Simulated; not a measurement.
# YbSn: single-point calculation

YbSn (2 atoms in the cell), computed with DFT PBE, scalar-relativistic, plane waves, PAW, no spin polarisation.

The structure was built on a prototype by a generator; it need not be a known phase.

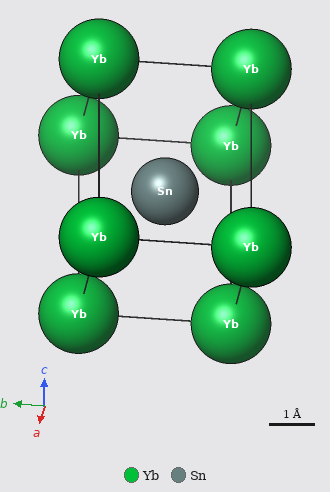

*The structure as given in the input (spheres-only view of the cell of the calculation, seen at an oblique angle).*

Input file:
```yaml
crystal:
  lattice:
    - [3.4747413701, 0.0, 0.0]
    - [0.0, 3.4747413701, 0.0]
    - [0.0, 0.0, 4.6561]
  atoms:
    - { symbol: Yb, position: [0.0, 0.0, 0.0] }
    - { symbol: Sn, position: [0.5, 0.5, 0.5] }
basis:
  ecutwfc: 420
kpoints:
  mp_grid: { grid: [14, 14, 10] }
hamiltonian:
  xc: pbe
scf:
  occupations: { method: gaussian, width: 0.15 }
output:
  forces: true
  stress: true
  eigenvalues: true
```

Run as:
```bash
dft run input.yaml --threads 2 --pin off --max-ram 5120MiB --backend cpu --events-out ev --progress --plain --runs-dir out
```

Output:
```
Engine: dft, aarch64-unknown-linux-gnu
Pseudopotentials: kind: paw
Pseudopotential: Yb, paw, valence charge 24, recommended cutoff 420 eV (normal), Yb.paw
Pseudopotential: Sn, paw, valence charge 14, recommended cutoff 420 eV (normal), Sn.paw
Functional definition: PBE
  parameter kappa = 0.804
  parameter beta = 0.06672455060314922
  exchange = pbe_x(kappa = kappa, mu = beta*pi^2/3)
  correlation = pbe_c(beta = beta)
Crystal: 2 atoms, lattice volume = 56.217 Å³
Basis set: ecut = 420 eV, 1067 PW (Γ), exchange–correlation on 48×48×64 points (8 copies of the dense FFT grid, shifted against one another)
Bands: 23, of which v1, the nominal top of the filled ones, is band 19 counted from 1 (18 counted from 0)
Symmetry: 16 space group operations
Space group: P4/mmm (ITA 123), of the structure as read, at distance tolerance 3.8e-5 Å
k-points: 216 of 1960
Non-local potential: Yb, projectors of the file, l = 0: 3, l = 1: 2, l = 2: 2, l = 3: 3
Non-local potential: Sn, projectors of the file, l = 0: 2, l = 1: 2, l = 2: 2, l = 3: 2
PAW form: soft (Blöchl's): semilocal exchange-correlation on the pseudo side does not see the compensation charge
PAW one-centre angular grid: Yb, 590 points (default); XC on 64 Gauss nodes
PAW one-centre angular grid: Sn, 590 points (default); XC on 64 Gauss nodes
Initial density: superposition of atomic densities (neutral atoms: chi_scale 0, normalization atom), corrected by the library's trained network
Initial wavefunctions: pseudopotential atomic-orbital guess
Functional: x = pbe(κ = 0.804, μ = 0.2195149727645171), c = pbe(β = 0.06672455060314922)
SCF iter   1: F=—  HF=-19820.462948 eV  |F-HF|=—  |Δ(HF+E_count)|=         —  Δρ=7.49e-3  dr2=2.92e-2  ethr=1.77e-3  ⟨swp⟩=5.5  Hψ=21914  notcnv=0
preconditioner: auto → Kerker (q_TF=auto, 2.556 Å⁻¹)  [metal: Δε(μ)=0.030 eV  Ē_g=13.172 eV  σ=0.150 eV  W_gap=0.11  n_scr=14 (ndim 8)  ℏωp=29.7 eV  f_vac=0.000  D(μ)=1.24/eV (n_scr^D=6)]
SCF iter   2: F=—  HF=-19820.456886 eV  |F-HF|=—  |Δ(HF+E_count)|=   6.06e-3  Δρ=2.89e-3  dr2=5.18e-3  ethr=7.68e-5  ⟨swp⟩=2.1  Hψ=9808  notcnv=0
SCF iter   3: F=—  HF=-19820.455565 eV  |F-HF|=—  |Δ(HF+E_count)|=   1.32e-3  Δρ=1.03e-3  dr2=9.67e-4  ethr=1.36e-5  ⟨swp⟩=1.2  Hψ=5038  notcnv=0
SCF iter   4: F=—  HF=-19820.455440 eV  |F-HF|=—  |Δ(HF+E_count)|=   1.25e-4  Δρ=2.13e-4  dr2=2.73e-5  ethr=2.54e-6  ⟨swp⟩=2.0  Hψ=7991  notcnv=0
SCF iter   5: F=—  HF=-19820.455458 eV  |F-HF|=—  |Δ(HF+E_count)|=   1.81e-5  Δρ=1.04e-4  dr2=8.37e-6  ethr=7.18e-8  ⟨swp⟩=2.1  Hψ=8931  notcnv=0
SCF iter   6: F=—  HF=-19820.455454 eV  |F-HF|=—  |Δ(HF+E_count)|=   3.97e-6  Δρ=3.23e-5  dr2=5.98e-7  ethr=2.20e-8  ⟨swp⟩=2.0  Hψ=8801  notcnv=0
SCF iter   7: F=-19820.455453 eV  HF=-19820.455454 eV  |F-HF|=2.49e-8  |Δ(HF+E_count)|=   3.07e-7  Δρ=9.28e-6  dr2=4.80e-8  ethr=2.63e-10  ⟨swp⟩=8.1  Hψ=29834  notcnv=0
SCF 1 converged in 7 iterations: F = -19820.455453 eV  dr2 = 4.80e-8
  greatest PAW one-centre occupation: 0.997 electrons in one spin orbital (limit 2), on the Yb atom at site 0 (counted from 0), in its partial waves of l = 0
SCF converged after 7 iterations
Free energy (F): -19820.455453 eV
Harris-Foulkes:  -19820.455454 eV  (|F-HF|=2.49e-8)
Internal energy: -19820.438983 eV  (E = F + TS)
E sigma→0 (E₀):  -19820.447218 eV
Entropy (-TS):   -0.016470 eV (-8.235 meV/atom)
Fermi energy:    12.179594 eV
--- Per-component energies (eV) ---
  E_band       = -23.455550
  E_kinetic    = 542.551853
  E_local      = -6915.701822  (includes V_loc(G=0)·N_el)
  E_nonlocal   = 516.214155
  E_hartree    = 3186.151625
  E_xc         = -546.458638
  E_vxc        = -300.328249  (∫ρ·V_xc dr)
  E_paw        = -11490.263818  (= ΣΔE_a)
  E_vpaw       = -238.500264  (= ΣTr[D̂ρ^β])
  E_aug_tail   = 0.000002  (compensation charges beyond the density's cutoff)
  E_ewald      = -5112.932341
  E_smearing   = -0.016470  (= −TS)
  E_closure    = -0.000000  (closes the sum)
  Σ components = -19820.455453   (vs F -19820.455453, Δ=0.00e0)
--- Forces (eV/Å), atoms counted from 1 ---
  atom   1  Yb    -0.00000000     0.00000000     0.00000000
  atom   2  Sn     0.00000000     0.00000000     0.00000000
  max |Σ_I F_I| component: 1.26e-29 eV/Å
--- Stress (GPa, compression-positive) ---
       -0.938496       0.000000       0.000000
        0.000000      -0.938496       0.000000
        0.000000       0.000000      -3.612979
  P = ⅓ Tr σ = -1.8300 GPa (-18.300 kbar)
--- Band table (eV; the first three rows and the last of 216) ---
  k-point 0: bands = ["-39.4177", "-11.7802", "-11.6619", "-11.6619", "-9.0179", "-8.9120", "-8.8812", "-8.8705", "-8.8705", "2.9005", "11.0528", "11.2975", "11.7122", "11.7494", "11.7494", "11.7876", "11.7876", "11.7885", "12.0216", "12.9963", "15.6948", "15.6948", "16.8691"]
  k-point 1: bands = ["-39.4177", "-11.7828", "-11.6622", "-11.6622", "-9.0179", "-8.9120", "-8.8805", "-8.8699", "-8.8699", "2.9685", "10.1140", "11.7021", "11.7109", "11.7501", "11.7501", "11.7885", "11.7904", "11.7904", "12.5262", "13.0136", "15.4219", "15.4219", "17.1011"]
  k-point 2: bands = ["-39.4177", "-11.7894", "-11.6629", "-11.6629", "-9.0178", "-8.9120", "-8.8789", "-8.8684", "-8.8684", "3.1620", "9.0653", "11.7077", "11.7483", "11.7517", "11.7517", "11.7885", "11.7984", "11.7984", "13.0600", "13.4377", "14.9824", "14.9824", "17.7876"]
  k-point 215: bands = ["-39.3908", "-11.9648", "-11.9648", "-11.7254", "-8.9717", "-8.8925", "-8.8925", "-8.8477", "-8.8127", "7.5310", "9.6445", "9.6445", "10.0229", "11.7451", "11.7451", "11.7906", "11.7906", "11.8092", "11.8219", "11.8364", "15.2779", "15.9079", "15.9079"]
```

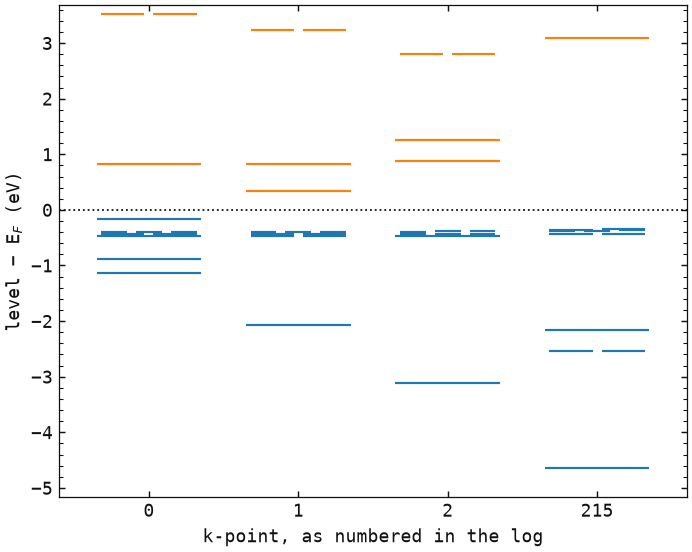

*Kohn–Sham levels near the Fermi level (dotted) at the few k-points that the log prints; levels within 0.02 eV of each other stand side by side.*

The system is metallic on the full mesh.

Results in brief:

```json
{"quantity": "outcome", "value": "converged"}
{"quantity": "space group (tolerance 0.01 Å)", "value": "P4/mmm (123)"}
{"quantity": "electrons treated", "value": "38"}
{"quantity": "free energy", "value": "−19820.4555 eV"}
{"quantity": "Fermi energy", "value": "12.180 eV"}
{"quantity": "gap on the k-point mesh", "value": "none (metallic)"}
{"quantity": "pressure", "value": "−1.83 GPa"}
{"quantity": "largest force (length of the vector)", "value": "under 0.001 eV/Å"}
{"quantity": "hardware", "value": "2 threads of Arm Neoverse V2, 24 GiB of memory available, shared host"}
{"quantity": "wall time", "value": "5.8 s (CPU time 11 s)"}
{"quantity": "peak memory", "value": "0.49 GiB"}
```
